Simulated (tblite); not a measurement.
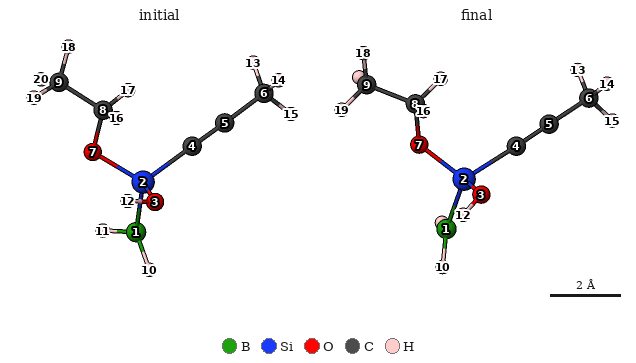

The structure of C5H11BO2Si before (left) and after (right) a relaxation, at one scale.

A ball-and-stick model, seen at a tilt.

The calculation used GFN2-xTB geometry optimisation, gas phase in tblite 0.8.0. 

Q: What changed between the two?

A: The largest move after the best rigid fit is that of H10, 0.76 Å. Largest moves by element: H 0.76 Å, O 0.34 Å, C 0.31 Å, B 0.28 Å, Si 0.14 Å. Near-neighbour distances that change, for instance: Si2–O3 1.727 → 1.653 Å, Si2–O7 1.701 → 1.643 Å, O3–H12 1.001 → 0.953 Å, Si2–C4 1.830 → 1.864 Å. Bond angles that change, for instance: Si2–O7–C8 106.0° → 127.4°, O3–Si2–C4 106.7° → 98.7°, Si2–O3–H12 113.0° → 121.0°. Among other motions, groups turn about Si2–O3 by about 50°. Over 148 geometry steps the energy falls by 75.5 kJ/mol.

The GFN2-xTB geometry optimisation behind this (20 atoms in its input) took 1.3 s of wall time on one thread of Arm Neoverse V1, with a peak memory of 0.18 GiB. The host was shared with other jobs, which can slow a run.
